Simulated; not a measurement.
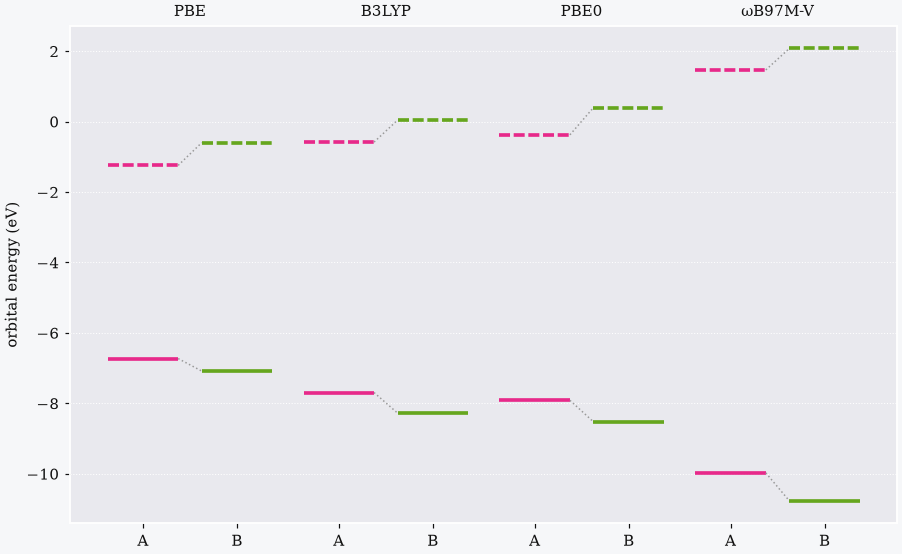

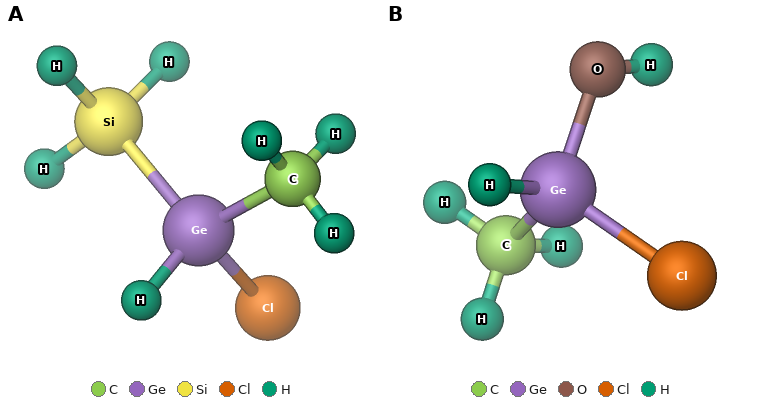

One change: A, CH₇ClGeSi (SMILES [CH3][Ge@@H]([SiH3])[Cl]), becomes B, CH₅ClGeO (SMILES [CH3][Ge@H]([OH])[Cl]). SiH₃ on Ge is replaced by OH. HOMO (solid) and LUMO (dashed) computed in def2-TZVPP at PBE0-D4/def2-TZVP geometries, both minima by their frequencies, gas phase. Empty levels above zero depend strongly on the basis.

What does the change do to HOMO and LUMO?

Answer. PBE: the HOMO falls by 0.35 eV, the LUMO rises by 0.64 eV, and the separation goes from 5.49 to 6.48 eV. B3LYP: the HOMO falls by 0.58 eV, the LUMO rises by 0.62 eV, and the separation goes from 7.11 to 8.32 eV. PBE0: the HOMO falls by 0.61 eV, the LUMO rises by 0.77 eV, and the separation goes from 7.54 to 8.92 eV. ωB97M-V: the HOMO falls by 0.79 eV, the LUMO rises by 0.61 eV, and the separation goes from 11.44 to 12.84 eV.

Do the functionals agree on the effect?

Answer. They agree on the direction for both levels; the HOMO shift lies between −0.79 and −0.35 eV and the LUMO shift between 0.61 and 0.77 eV, while the separations themselves differ by up to 6.4 eV between functionals.
